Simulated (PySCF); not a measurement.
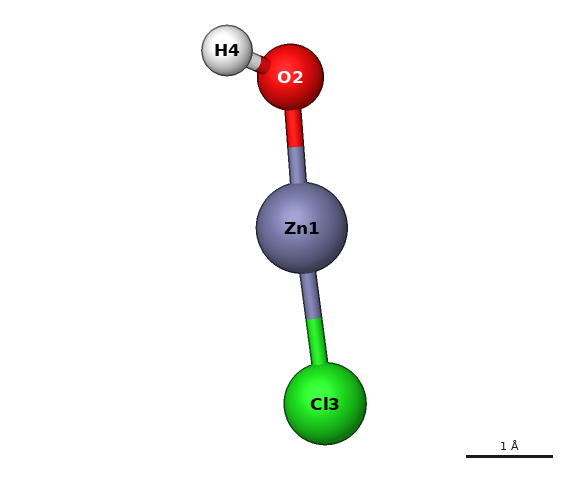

Computed geometry: PBE0-D4/def2-TZVP optimisation. No frequency run is at hand to confirm it as a minimum.

What is the geometry at O2?

O2 has 2 neighbours (Zn1 at 1.77, H4 at 0.96 Å); the arrangement is bent.

How are the neighbours of atom 1 arranged?

Zn1 has 2 neighbours (O2 at 1.77, Cl3 at 2.08 Å); the arrangement is linear.

The PBE0-D4/def2-TZVP relaxation behind this (4 atoms in its input) took 44 s on 4 threads of Arm Neoverse V1. The host was shared, so the time is rough.
